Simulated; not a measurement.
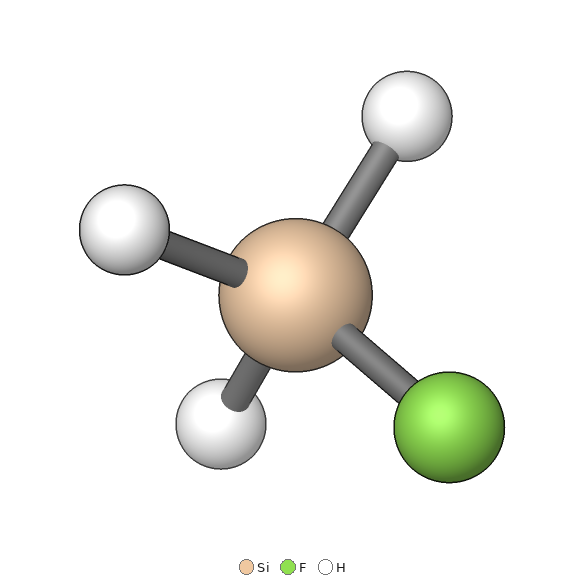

The geometry was computed by an optimisation with PBE0-D4/def2-TZVP. No frequency run is at hand to confirm it as a minimum. Level of theory: RKS PBE0-D4/def2-TZVPPD.

Predict the main results.

The species is FH3Si.
- HOMO energy (Kohn–Sham orbital): −9.79 eV
- LUMO energy (Kohn–Sham orbital): −0.33 eV
- HOMO–LUMO gap: 9.46 eV

Timing: the PBE0-D4/def2-TZVPPD run behind this (5 atoms in its input) took 0.5 s of wall time on 4 threads of Intel Xeon Platinum 8488C. The host was shared, so the time is rough. The program was a development build.
